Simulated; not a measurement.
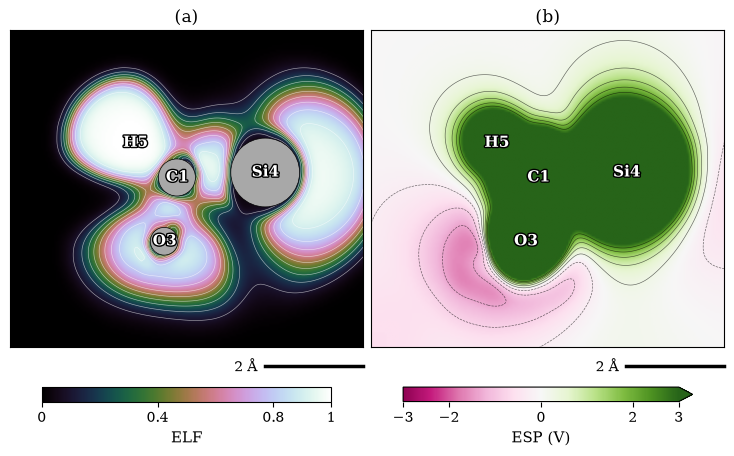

*CHLiOSi. (a) electron localisation function; (b) molecular electrostatic potential on the plane of atoms O3, C1 and Si4. Grey discs cover the atomic cores in the ELF map.*

Geometry: B3LYP-D3(BJ)/def2-SVP.

The calculation used an electronic-structure code, isolated molecule in a Gaussian basis; Kohn-Sham density functional theory, functional PBE0.

Input file:

```
crystal:
  periodic: [false, false, false]
  atoms:
    - {symbol: C, position_ang: [0.563363, -0.264233, 1.118321]}
    - {symbol: Li, position_ang: [1.281598, -0.039428, 3.172616]}
    - {symbol: O, position_ang: [1.546661, 0.506132, 1.552142]}
    - {symbol: Si, position_ang: [-0.910472, 0.401973, 1.903162]}
    - {symbol: H, position_ang: [0.798096, -1.032782, 0.354691]}
basis:
  gaussian: {orbitals: def2-TZVPD}
hamiltonian: {xc: pbe0}
output: {forces: true, orbitals: {seedname: orbitals}}
```

Run with:

```sh
dft run input.yaml --threads 1 --pin off --max-ram 2610MiB --events-out events.jsonl --progress --plain --runs-dir runs
```

### Read the bonding off the picture.

The section cuts through C, O, Si and H sites. C–O (1.32 Å): the ELF peaks at about 0.85 between the atoms; a shared but strongly polarised pair. C–Si (1.80 Å): the ELF peaks at about 0.95 between the atoms; a shared electron pair. C–H (1.11 Å): the ELF climbs to about 1 towards the hydrogen, as it does in any bond to H: a covalent bond by its length. Outside the dense part of the molecule the potential is most negative (−1.7 V) near O3.

The run behind this (5 atoms in its input) took 11 s of wall time on one thread of Intel Xeon at 2.5 GHz (Skylake/Cascade Lake). The host was shared, so the time is rough. The program was a development build.
